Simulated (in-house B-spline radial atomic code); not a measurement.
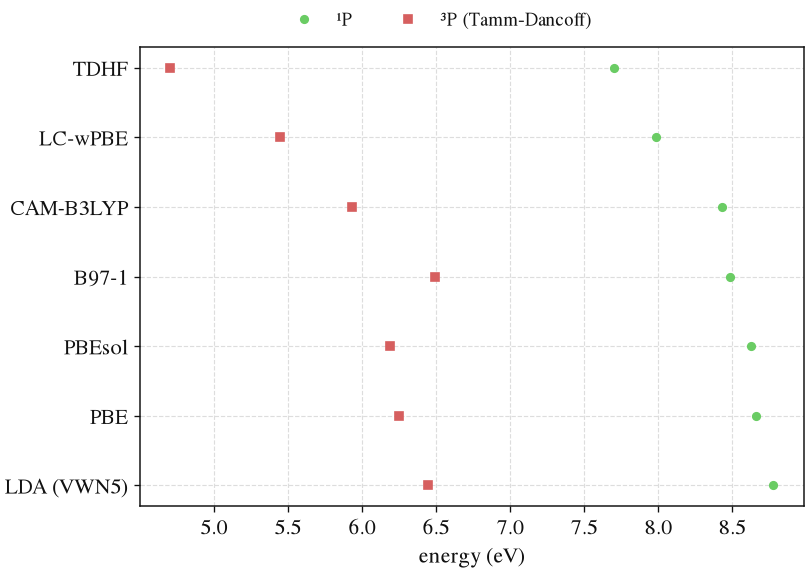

Mc³⁺ (Z = 115), configuration [Rn] 5f14 6d10 7s2. All runs are linear response, non-relativistic, without spin-orbit coupling, computed with an in-house B-spline radial code. The plot shows the lowest ¹P (full response) and ³P (Tamm-Dancoff) excitations, 7s→7p, by B97-1, CAM-B3LYP, LC-wPBE, LDA (VWN5), PBE, PBEsol and TDHF.

### How far do the methods spread?

The ¹P energy runs from 7.70 eV (TDHF) to 8.78 eV (LDA (VWN5)), the ³P energy from 4.71 eV (TDHF) to 6.49 eV (B97-1). The gap between the two (full singlet less Tamm-Dancoff triplet) is smallest for B97-1 (1.99 eV) and largest for TDHF (3.00 eV). Relativity, absent here, matters at this nuclear charge.

Run times: 7 timed runs behind this needed 1.5 to 3 s of wall time each (median 2 s), on one thread of AMD EPYC 9R45 (Zen 5). The hosts were shared, so the times are rough.
